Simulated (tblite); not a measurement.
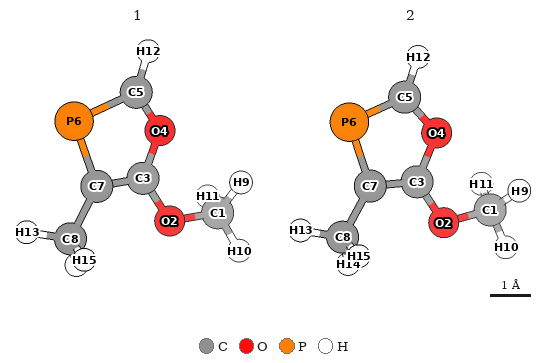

Two geometries of C5H7O2P, drawn at one scale. One is the start of a relaxation, the other its converged end. A ball-and-stick model, seen at a tilt.

Method: GFN2-xTB geometry optimisation, gas phase in tblite 0.8.0. 

Which of the two is the end point?

Structure 2 is the relaxed one. H11 moves most after the best rigid fit: 0.37 Å. By element the largest moves are H 0.37 Å, C 0.17 Å, P 0.15 Å, O 0.13 Å. Some distances before and after: C5–P6 1.926 → 1.702 Å, O4–C5 1.261 → 1.350 Å, P6–C7 1.851 → 1.775 Å, O2–C3 1.412 → 1.346 Å. Bond angles that change, for instance: C3–O4–C5 122.1° → 110.5°, O4–C5–H12 126.2° → 114.8°, O4–C5–P6 106.7° → 115.7°. Groups turn about C1–O2 by about 20°. The energy falls by 27.2 kcal/mol in 74 geometry steps. Cost: 0.37 s on 1 thread of Arm Neoverse V2 (shared host).
